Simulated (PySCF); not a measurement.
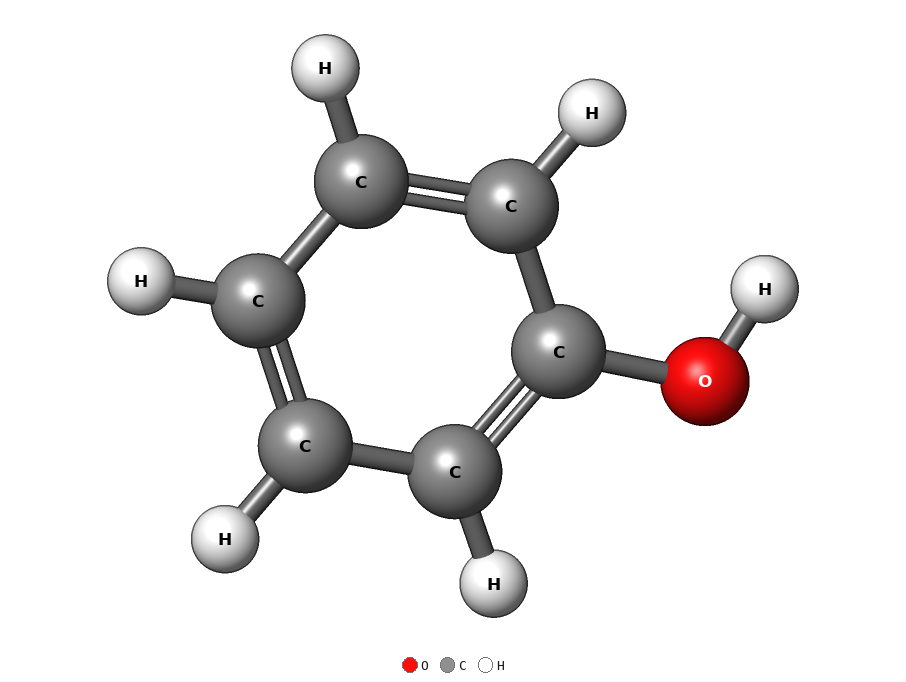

The computed structure is the end point of a GFN2-xTB optimisation. No frequency run is at hand to confirm it as a minimum. Properties computed with PBE0/def2-SVPD, gas phase (PySCF 2.14.0). Excitations: vertical, linear response.

Question: Give the LUMO energy (Kohn–Sham orbital) at this level.

Answer: −0.29 eV.

Question: What is the HOMO energy (Kohn–Sham orbital)?

Answer: −6.61 eV.

Question: Estimate the brightest of the 6 lowest singlets.

Answer: 7.04 eV.

Question: Estimate the lowest vertical singlet excitation.

Answer: 5.22 eV.

Cost: the TDDFT PBE0/def2-SVPD run behind this (13 atoms in its input) took 40 s of wall time on one thread of Arm Neoverse N1, with a peak memory of 0.77 GiB. The host was shared, so the time is rough.
